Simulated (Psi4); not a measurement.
# SnF4 (SMILES [F][Sn]([F])([F])[F]): MP2/def2-SVPD (density fitting, core potential, density fitting for correlation, sweep point 2)

Aim: the vertical electron affinity of SnF4 at MP2/def2-SVPD (density fitting, core potential, density fitting for correlation, sweep point 2), from 2 runs. The job is set up through a Python script.

The results are computed with Psi4 1.11.

## (1) Starting point

The species is SnF4 (5 atoms), meant as a singlet with charge 0. As SMILES, `[F][Sn]([F])([F])[F]`. The coordinates come from a PBE0-D4/def2-TZVP relaxation.

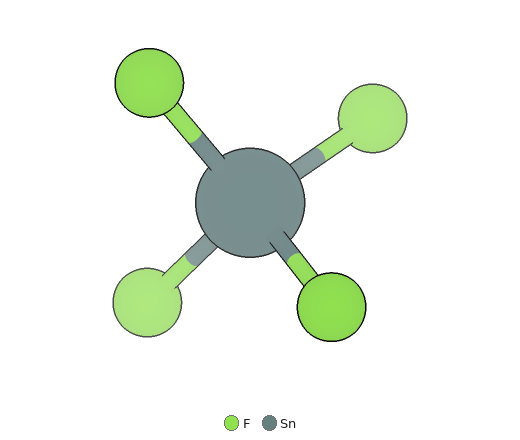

Viewed from a chosen angle; fluorine green, tin teal.

## (2) The energy at MP2/def2-SVPD (density fitting, core potential, density fitting for correlation, sweep point 2)

f4sn.py

```python
import psi4

psi4.set_memory(1600000000)
psi4.set_num_threads(1)
psi4.core.set_output_file('run.log', False)

m = psi4.geometry("""
F      0.24623131    -1.64670734     3.13070927
Sn     0.01870829    -0.02777897    -0.01568473
F     -2.42905396     2.53223301     0.14758761
F     -0.90253320    -2.38823588    -2.49595027
F      3.16056694     1.39121637    -0.84508552
units au
symmetry c1
""")

psi4.set_options({
    'basis': 'def2-SVPD',
    'puream': True,
    'scf_type': 'df',
    'num_frozen_docc': 8,
})

E = psi4.energy("mp2", molecule=m)
print(f'mp2 energy: {E:.10f} Eh')
for k, v in sorted(psi4.core.scalar_variables().items()):
    print(f'{k:45s} {v:18.10f}')
```

Command:

```console
python f4sn.py
```

run.log:

```text
=> Loading Basis Set <=

    Name: DEF2-SVPD
    Role: ORBITAL
    Keyword: BASIS

    !!!  WARNING: ECP capability is in beta. Please check occupations closely.  !!!

         ---------------------------------------------------------
                                   SCF
                              RHF Reference
                        1 Threads,   1525 MiB Core
         ---------------------------------------------------------

  ==> Geometry <==

    Molecular point group: c1
    Full point group: C1

    Geometry (in Bohr), charge = 0, multiplicity = 1:

       Center              X                  Y                   Z               Mass
    ------------   -----------------  -----------------  -----------------  -----------------
         F            0.227486367525    -1.618891714615     3.146393999030    18.998403162730
         SN          -0.000036652475     0.000036655385    -0.000000000970   119.902201630000
         F           -2.447798902475     2.560048635385     0.163272339030    18.998403162730
         F           -0.921278142475    -2.360420254615    -2.480265540970    18.998403162730
         F            3.141821997525     1.419031995385    -0.829400790970    18.998403162730

  Running in c1 symmetry.

  Rotational constants: A =      0.09453  B =      0.09450  C =      0.09450 [cm^-1]
  Rotational constants: A =   2834.04370  B =   2833.17402  C =   2833.10260 [MHz]
  Nuclear repulsion =  307.301543268567912

  Charge       = 0
  Multiplicity = 1
  Electrons    = 58
  Nalpha       = 29
  Nbeta        = 29

  ==> Algorithm <==

  SCF Algorithm Type is DF.
  DIIS enabled.
  MOM disabled.
  Fractional occupation disabled.
  Guess Type is SAD.
  Energy threshold   = 1.00e-08
  Density threshold  = 1.00e-08
  Integral threshold = 1.00e-12

  ==> Primary Basis <==

  Basis Set: DEF2-SVPD
    Blend: DEF2-SVPD
    Number of shells: 48
    Number of basis functions: 124
    Number of Cartesian functions: 135
    Spherical Harmonics?: true
    Max angular momentum: 2

  Core potential: DEF2-SVPD
    Number of shells: 4
    Number of ECP primitives: 18
    Number of ECP core electrons: 28
    Max angular momentum: 3

   => Loading Basis Set <=

    Name: (DEF2-SVPD AUX)
    Role: JKFIT
    Keyword: DF_BASIS_SCF

  ==> Integral Setup <==

  DFHelper Memory: AOs need 0.065 GiB; user supplied 1.118 GiB.
  SCF_SUBTYPE=INCORE selected. In-core MEM_DF algorithm will be used.
  Using in-core AOs.

  ==> MemDFJK: Density-Fitted J/K Matrices <==

    J tasked:                   Yes
    K tasked:                   Yes
    wK tasked:                   No
    Memory [MiB]:              1144
    Algorithm:                 Core
    Schwarz Cutoff:           1E-12
    Mask sparsity (%):       1.4828
    Fitting Condition:        1E-10

   => Auxiliary Basis Set <=

  Basis Set: (DEF2-SVPD AUX)
    Blend: DEF2-UNIVERSAL-JKFIT
    Number of shells: 146
    Number of basis functions: 526
    Number of Cartesian functions: 681
    Spherical Harmonics?: true
    Max angular momentum: 5

  Minimum eigenvalue in the overlap matrix is 7.8950856504E-04.
  Reciprocal condition number of the overlap matrix is 1.1931932552E-04.
    Using symmetric orthogonalization.

  ==> Pre-Iterations <==

  SCF Guess: Superposition of Atomic Densities via on-the-fly atomic UHF (no occupation information).

   -------------------------
    Irrep   Nso     Nmo
   -------------------------
     A        124     124
   -------------------------
    Total     124     124
   -------------------------

  ==> Iterations <==

                           Total Energy        Delta E     RMS |[F,P]|

   @DF-RHF iter SAD:  -608.21453360847261   -6.08215e+02   0.00000e+00
   @DF-RHF iter   1:  -610.73364797050476   -2.51911e+00   5.70423e-03 ADIIS/DIIS
   @DF-RHF iter   2:  -610.82358335156164   -8.99354e-02   4.05436e-03 ADIIS/DIIS
   @DF-RHF iter   3:  -610.89946565263187   -7.58823e-02   1.93375e-04 ADIIS/DIIS
   @DF-RHF iter   4:  -610.89988117475332   -4.15522e-04   7.61837e-05 DIIS
   @DF-RHF iter   5:  -610.89998189681603   -1.00722e-04   1.64455e-05 DIIS
   @DF-RHF iter   6:  -610.89998744442005   -5.54760e-06   5.47055e-06 DIIS
   @DF-RHF iter   7:  -610.89998765893279   -2.14513e-07   1.35082e-06 DIIS
   @DF-RHF iter   8:  -610.89998767516738   -1.62346e-08   1.33045e-07 DIIS
   @DF-RHF iter   9:  -610.89998767543750   -2.70120e-10   2.02440e-08 DIIS
   @DF-RHF iter  10:  -610.89998767544557   -8.07177e-12   3.54889e-09 DIIS
  Energy and wave function converged.

  ==> Post-Iterations <==

    Orbital Energies [Eh]
    ---------------------

    Doubly Occupied:

       1A    -26.322409     2A    -26.322395     3A    -26.322391
       4A    -26.322363     5A     -6.013940     6A     -4.206992
       7A     -4.206992     8A     -4.206987     9A     -1.599529
      10A     -1.599516    11A     -1.599501    12A     -1.581838
      13A     -1.472250    14A     -1.472243    15A     -1.441721
      16A     -1.441702    17A     -1.441700    18A     -0.797401
      19A     -0.713211    20A     -0.713196    21A     -0.713193
      22A     -0.680859    23A     -0.680849    24A     -0.670552
      25A     -0.670548    26A     -0.670540    27A     -0.660350
      28A     -0.660338    29A     -0.660334

    Virtual:

      30A     -0.000257    31A      0.108660    32A      0.114001
      33A      0.114008    34A      0.114041    35A      0.155669
      36A      0.155680    37A      0.155681    38A      0.169616
      39A      0.169622    40A      0.248612    41A      0.257869
      42A      0.257875    43A      0.257945    44A      0.306327
      45A      0.306351    46A      0.306358    47A      0.321827
      48A      0.321830    49A      0.321832    50A      0.411000
      51A      0.411036    52A      0.414105    53A      0.460905
      54A      0.460908    55A      0.460954    56A      0.525979
      57A      0.526017    58A      0.526020    59A      0.553804
      60A      0.553851    61A      0.602197    62A      0.683212
      63A      0.683223    64A      0.683224    65A      0.728897
      66A      0.728903    67A      0.729002    68A      0.788162
      69A      0.788273    70A      0.892081    71A      0.892089
      72A      0.892103    73A      0.959984    74A      0.960117
      75A      0.960137    76A      0.989251    77A      0.989349
      78A      0.989357    79A      1.019947    80A      1.090926
      81A      1.090927    82A      1.090944    83A      1.147474
      84A      1.147483    85A      1.636855    86A      1.636858
      87A      1.636863    88A      1.753110    89A      1.753193
      90A      1.753225    91A      1.997740    92A      1.997925
      93A      2.091551    94A      2.138475    95A      2.138494
      96A      2.138500    97A      2.216463    98A      2.309730
      99A      2.309756   100A      2.310084   101A      3.653691
     102A      3.653716   103A      3.680989   104A      3.680991
     105A      3.680996   106A      3.688286   107A      3.688292
     108A      3.688327   109A      3.708876   110A      3.710749
     111A      3.710791   112A      3.726462   113A      3.726464
     114A      3.726483   115A      3.794728   116A      3.794783
     117A      3.794795   118A      3.823680   119A      3.823696
     120A      3.823700   121A     16.492905   122A     16.492962
     123A     16.493890   124A     52.956539

    Final Occupation by Irrep:
              A
    DOCC [    29 ]
    NA   [    29 ]
    NB   [    29 ]

  @DF-RHF Final Energy:  -610.89998767544557

   => Energetics <=

    Nuclear Repulsion Energy =            307.3015432685679116
    One-Electron Energy =               -1544.6713827868024964
    Two-Electron Energy =                 626.4698518427890122
    Total Energy =                       -610.8999876754455727

Computation Completed

Properties will be evaluated at   0.000000,   0.000000,   0.000000 [a0]

Properties computed using the SCF density matrix

 Multipole Moments:

 ------------------------------------------------------------------------------------
     Multipole            Electronic (a.u.)      Nuclear  (a.u.)        Total (a.u.)
 ------------------------------------------------------------------------------------

 L = 1.  Multiply by 2.5417464519 to convert [e a0] to [Debye]
 Dipole X            :         -0.0015321            0.0012755           -0.0002566
 Dipole Y            :          0.0015058           -0.0012756            0.0002301
 Dipole Z            :         -0.0000065            0.0000000           -0.0000065
 Magnitude           :                                                    0.0003447

 ------------------------------------------------------------------------------------

	total time  =          4 seconds =       0.07 minutes

  //>>>>>>>>>>>>>>>>>>>>>>>>>>>>>>>>>>>//
  //               DFMP2               //
  //<<<<<<<<<<<<<<<<<<<<<<<<<<<<<<<<<<<//

   => Loading Basis Set <=

    Name: (DEF2-SVPD AUX)
    Role: RIFIT
    Keyword: DF_BASIS_MP2

	 --------------------------------------------------------
	                          DF-MP2
	      2nd-Order Density-Fitted Moller-Plesset Theory
	              RMP2 Wavefunction,   1 Threads

	 --------------------------------------------------------

   => Auxiliary Basis Set <=

  Basis Set: (DEF2-SVPD AUX)
    Blend: DEF2-SVPD-RI
    Number of shells: 114
    Number of basis functions: 386
    Number of Cartesian functions: 465
    Spherical Harmonics?: true
    Max angular momentum: 4

	 --------------------------------------------------------
	                 NBF =   124, NAUX =   386
	 --------------------------------------------------------
	   CLASS    FOCC     OCC    AOCC    AVIR     VIR    FVIR
	   PAIRS       8      29      21      95      95       0
	 --------------------------------------------------------

	-----------------------------------------------------------
	 ==================> DF-MP2 Energies <====================
	-----------------------------------------------------------
	 Reference Energy          =    -610.8999876754455727 [Eh]
	 Singles Energy            =      -0.0000000000000000 [Eh]
	 Same-Spin Energy          =      -0.2588951740930815 [Eh]
	 Opposite-Spin Energy      =      -0.6545936066276499 [Eh]
	 Correlation Energy        =      -0.9134887807207315 [Eh]
	 Total Energy              =    -611.8134764561663133 [Eh]
	-----------------------------------------------------------
	 ================> DF-SCS-MP2 Energies <==================
	-----------------------------------------------------------
	 SCS Same-Spin Scale       =       0.3333333333333333 [-]
	 SCS Opposite-Spin Scale   =       1.2000000000000000 [-]
	 SCS Same-Spin Energy      =      -0.0862983913643605 [Eh]
	 SCS Opposite-Spin Energy  =      -0.7855123279531798 [Eh]
	 SCS Correlation Energy    =      -0.8718107193175404 [Eh]
	 SCS Total Energy          =    -611.7717983947630955 [Eh]
	-----------------------------------------------------------

	total time  =          0 seconds =       0.00 minutes
```

On the terminal:

```text
mp2 energy: -611.8134764562 Eh
CURRENT CORRELATION ENERGY                         -0.9134887807
CURRENT ENERGY                                   -611.8134764562
CURRENT REFERENCE ENERGY                         -610.8999876754
CUSTOM SCS-MP2 CORRELATION ENERGY                  -0.8718107193
CUSTOM SCS-MP2 TOTAL ENERGY                      -611.7717983948
DD SOLVATION ENERGY                                 0.0000000000
HF KINETIC ENERGY                                 479.8803794134
HF POTENTIAL ENERGY                             -1090.7803670889
HF TOTAL ENERGY                                  -610.8999876754
HF VIRIAL RATIO                                     2.2730255578
MP2 CORRELATION ENERGY                             -0.9134887807
MP2 DOUBLES ENERGY                                 -0.9134887807
MP2 OPPOSITE-SPIN CORRELATION ENERGY               -0.6545936066
MP2 SAME-SPIN CORRELATION ENERGY                   -0.2588951741
MP2 SINGLES ENERGY                                 -0.0000000000
MP2 TOTAL ENERGY                                 -611.8134764562
NUCLEAR REPULSION ENERGY                          307.3015432686
ONE-ELECTRON ENERGY                             -1544.6713827868
PCM POLARIZATION ENERGY                             0.0000000000
PE ENERGY                                           0.0000000000
SCF ITERATION ENERGY                             -610.8999876754
SCF ITERATIONS                                     10.0000000000
SCF TOTAL ENERGY                                 -610.8999876754
SCS-MP2 CORRELATION ENERGY                         -0.8718107193
SCS-MP2 TOTAL ENERGY                             -611.7717983948
TWO-ELECTRON ENERGY                               626.4698518428
```

It took 6.9 s on 1 thread of Intel Xeon Platinum 8375C at 2.90GHz (Ice Lake), shared host; peak memory 0.26 GiB.

(Part 1 of 2 ends here.)
